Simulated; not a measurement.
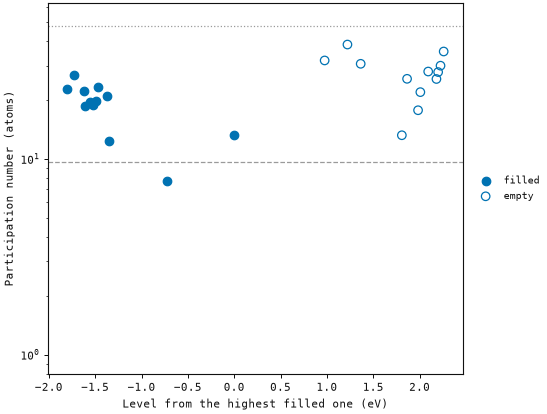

What does the plot show?

Levels near the gap of a 48-atom cell against the number of atoms over which each spreads (dotted: all atoms; dashed: a fifth of them). Host SnS₂ with Sn on a site of S. System: Sn17S31 (slab), 48 atoms in the cell. Computed with an electronic-structure code: DFT, HSE06, PAW, plane waves, one k point, Γ, 420 eV cutoff.

1 of the 24 levels shown spreads over less than a fifth of the cell: −0.72 eV (filled, over about 8 atoms, mostly S). The lowest empty level lies 0.98 eV above the highest filled one.

One k point in a finite cell, so levels carry errors of tenths of an eV.

The HSE06 single point behind this (48 atoms in its input) took 11 min (wall time) on 7 threads of Arm Neoverse V2. The host was shared, so the time is rough. The program was a development build.
